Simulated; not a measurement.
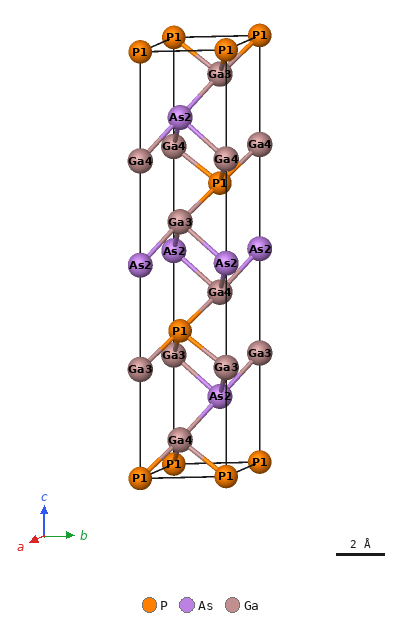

*The structure as given in the input (ball-and-stick view of the cell 3 times as large as that of the calculation, set on its symmetry axes, seen slightly off an axis; atoms are numbered from 1 in the order of the input). An atom can appear more than once, as a periodic image.*

Near neighbours in the periodic cell (some may lie outside the picture): P has 6 Ga at 2.55 Å; As has 6 Ga at 2.67 Å; Ga has 3 As at 2.67 Å and 3 P at 2.55 Å.

**Run report: Ga₂AsP, single-point calculation**

System: Ga₂AsP (R-3m, 4 atoms in the cell).
Method: density functional or hybrid calculation with the settings of its input, plane waves.

The structure was built on a prototype by a generator; it need not be a known phase. The geometry comes from this level: r2SCAN.

Input file:
```yaml
crystal:
  lattice:
    - [1.8336328587, 1.0586484246, 6.1219575958]
    - [-1.8336328587, 1.0586484246, 6.1219575958]
    - [0.0, -2.1172968491, 6.1219575958]
  atoms:
    - { symbol: P, position: [1.0, 0.0, 0.0] }
    - { symbol: As, position: [0.5, 0.5, 0.5] }
    - { symbol: Ga, position: [0.2556345104, 0.2556345104, 0.2556345104] }
    - { symbol: Ga, position: [0.7443654896, 0.7443654896, 0.7443654896] }
kpoints:
  mp_grid: { grid: [4, 4, 4] }
hamiltonian:
  xc: { exchange: pbe, correlation: pbe, exx: { coeff: -0.2, omega: 0.3 } }
scf:
  occupations: { method: fermi_dirac, width: 0.02 }
  n_extra_bands: 5
output:
  forces: true
  stress: true
  eigenvalues: true
```

Machine: 4 threads of Arm Neoverse N1, 112 GiB of memory available, shared host.

Command:
```bash
dft run input.yaml --threads 4 --pin off --max-ram 3686MiB --backend cpu --events-out ev --progress --plain --runs-dir out
```

What the program printed:
```
Error: invalid value for `hamiltonian.xc.exx.coeff`: must be finite and in (0, 1]; got -0.2
```

What the run reported:

| quantity | value |
| --- | --- |
| outcome | refused by the program |
| space group (tolerance 0.01 Å) | R-3m (166) |

What went wrong:

Some settings of this run were drawn to be unusual or wrong. The program refused the input: “invalid value for `hamiltonian.xc.exx.coeff`: must be finite and in (0, 1]; got -0.2”

Run time: the run behind this (4 atoms in its input) lasted 0.04 s of wall time on 4 threads of Arm Neoverse N1. The machine was shared, so the time is rough. The program was a development build.
